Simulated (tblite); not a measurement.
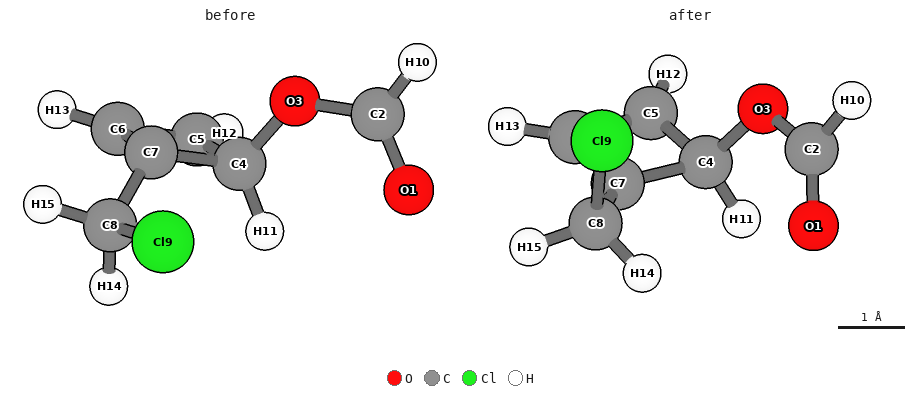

The structure of C₆H₆ClO₂ (multiplicity 2) before (left) and after (right) a relaxation, at one scale.

A ball-and-stick model, seen from a free direction.

Computed with GFN2-xTB geometry optimisation, gas phase (tblite 0.8.0). 

> What changed between the two?

The energy falls by 123.7 kJ/mol in 153 geometry steps. The atom that moves furthest after the best rigid fit is Cl9 (1.59 Å). Largest moves by element: Cl 1.59 Å, H 1.52 Å, O 1.10 Å, C 0.69 Å. Near-neighbour distances that change, for instance: C6–C7 1.468 → 1.402 Å, O1–C2 1.257 → 1.195 Å, C2–O3 1.378 → 1.321 Å, C8–Cl9 1.789 → 1.845 Å. Bond angles that change, for instance: C6–C7–C8 119.4° → 137.5°, O3–C2–H10 123.0° → 108.6°, C4–C7–C8 119.8° → 131.7°. Among other motions, torsion angles change about O3–C4 by about 50°.

Run time: the GFN2-xTB geometry optimisation behind this (15 atoms in its input) took 0.92 s on one thread of Arm Neoverse V2, with a peak memory of 0.18 GiB. The host was shared with other jobs, which can slow a run.
